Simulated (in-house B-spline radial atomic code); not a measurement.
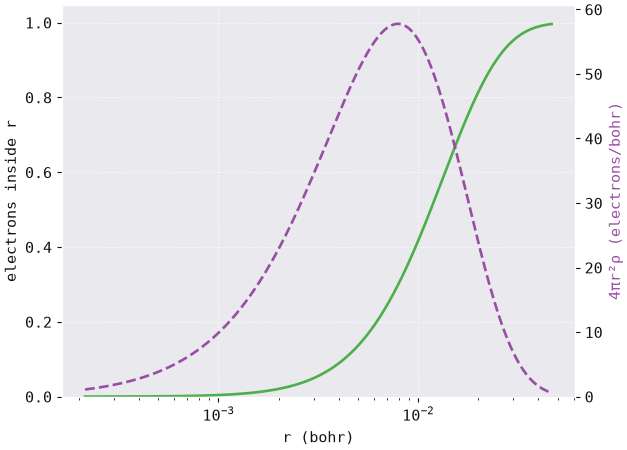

System: the neptunium ion Np⁹²⁺, configuration 1s1. Method: Dirac-Coulomb OLYP, spherical fractional occupations, Fermi nucleus, basis-set limit; computed with an in-house B-spline radial code.

```
Z = 93
electrons = 1.0
configuration = 1s1
hamiltonian = dirac
method = optx,lyp
spin_polarised = False
nucleus = fermi
rms_radius = 5.743554869145866
mass_number = 237
atomic_mass = 237.04817164
speed_of_light = 137.035999084
```

The plot shows the number of electrons inside radius r (solid) and the radial density 4πr²ρ (dashed).

> Describe it and give its main numbers.

The count levels off at 1 electrons. Half of them lie within 0.0116 bohr, 90 % within 0.0247 bohr and 99 % within 0.0404 bohr. The radial density has a single maximum, so no shell boundary shows.

The run behind this took 0.11 s of wall time on one thread (processor not recorded).
